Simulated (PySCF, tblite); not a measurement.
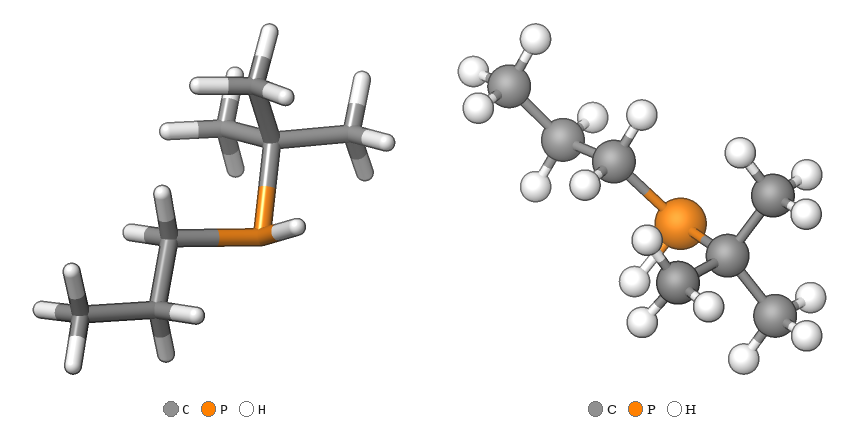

Two views of one molecule.

The computed structure is the end point of a GFN2-xTB optimisation. A GFN2-xTB frequency run at this geometry shows a minimum.

> What is the molecular formula?

C₇H₁₇P, 25 atoms: 7 carbon, 17 hydrogen and 1 phosphorus.

> Does it have rings?

It has no ring.

The parts below concern this one geometry. Atoms keep their numbers from picture to picture.

### Geometry

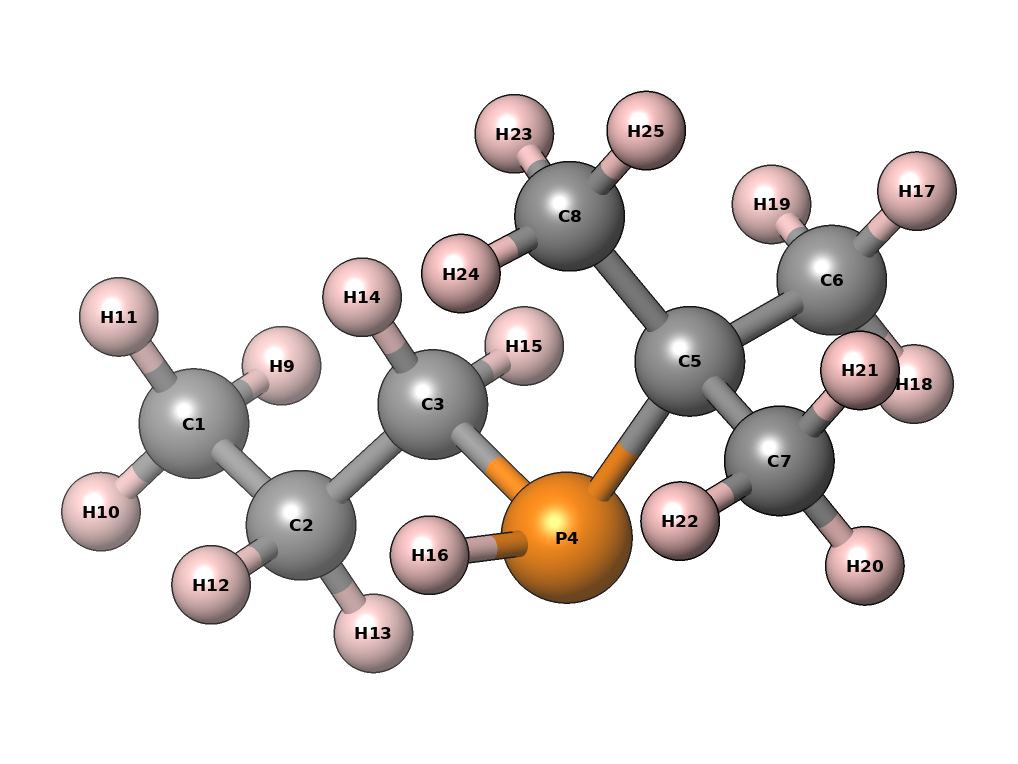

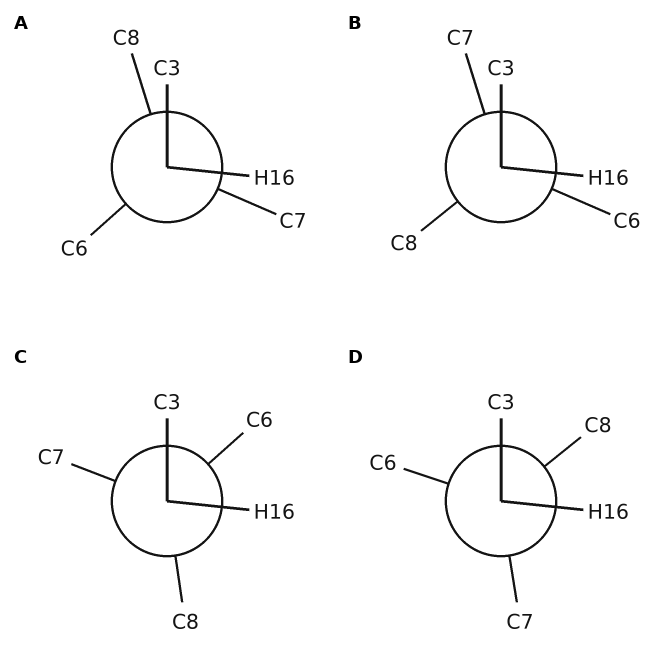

Atoms fade into the background with distance from the viewer. Bonds that would overlap in a projection are set slightly apart. A GFN2-xTB frequency run at this geometry shows a minimum.

> Which Newman projection shows the view along P4–C5, with P4 in front?

D. The torsion angle C3–P4–C5–C6 is −72°, synclinal (gauche).

### Electronic properties

A GFN2-xTB frequency run at this geometry shows a minimum. Method: PBE0/pcSseg-1, gas phase (PySCF 2.14.0).

> Give the dipole moment at this level.

1.28 D.

> Estimate the HOMO energy (Kohn–Sham orbital).

−6.64 eV.

> What is the HOMO–LUMO gap?

7.46 eV.

### NMR shielding

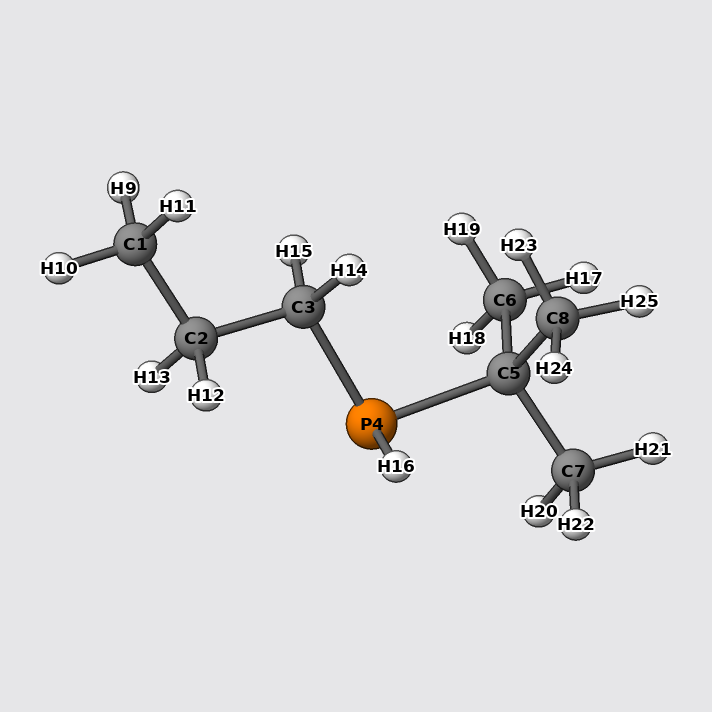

The questions are on isotropic NMR shieldings of the H atoms. A GFN2-xTB frequency run at this geometry shows a minimum. Properties computed with GIAO PBE0/pcSseg-1 NMR shielding, non-relativistic, gas phase (PySCF 2.14.0).

Give the isotropic NMR shieldings of the H atoms atom by atom.

```json
{"atom": "H9", "σ (ppm)": "30.69"}
{"atom": "H10", "σ (ppm)": "30.33"}
{"atom": "H11", "σ (ppm)": "30.66"}
{"atom": "H12", "σ (ppm)": "30.50"}
{"atom": "H13", "σ (ppm)": "30.13"}
{"atom": "H14", "σ (ppm)": "29.74"}
{"atom": "H15", "σ (ppm)": "30.59"}
{"atom": "H16", "σ (ppm)": "28.74"}
{"atom": "H17", "σ (ppm)": "30.74"}
{"atom": "H18", "σ (ppm)": "30.52"}
{"atom": "H19", "σ (ppm)": "30.58"}
{"atom": "H20", "σ (ppm)": "30.36"}
{"atom": "H21", "σ (ppm)": "30.66"}
{"atom": "H22", "σ (ppm)": "30.58"}
{"atom": "H23", "σ (ppm)": "29.96"}
{"atom": "H24", "σ (ppm)": "30.54"}
{"atom": "H25", "σ (ppm)": "30.46"}
```

### Charges

The questions are on ESP-fitted charges. A GFN2-xTB frequency run at this geometry shows a minimum. Level of theory: PBE0/pcSseg-1, gas phase (PySCF 2.14.0).

> Which atom carries the highest charge (most positive or least negative)?

C5 (0.66 e).

> And the lowest?

C1 (−0.55 e).

List the ESP-fitted charges.

| atom | value (e) |
| --- | --- |
| C1 | −0.55 |
| C2 | 0.25 |
| C3 | 0.03 |
| P4 | −0.54 |
| C5 | 0.66 |
| C6 | −0.38 |
| C7 | −0.53 |
| C8 | −0.42 |
| H9 | 0.12 |
| H10 | 0.13 |
| H11 | 0.13 |
| H12 | −0.01 |
| H13 | 0.00 |
| H14 | 0.01 |
| H15 | 0.07 |
| H16 | 0.12 |
| H17 | 0.08 |
| H18 | 0.11 |
| H19 | 0.07 |
| H20 | 0.13 |
| H21 | 0.11 |
| H22 | 0.14 |
| H23 | 0.09 |
| H24 | 0.08 |
| H25 | 0.09 |

The geometry is semi-empirical. Around P such bond lengths and angles can be off by a tenth of an ångström or more and by several degrees, and values that hang on the shape move with them.

Wall-clock, with 25 atoms in the input: PBE0/pcSseg-1 NMR shielding in PySCF, 80 s, on one thread of Arm Neoverse N1. Time covers all that its run computed. The hosts were shared with other jobs.
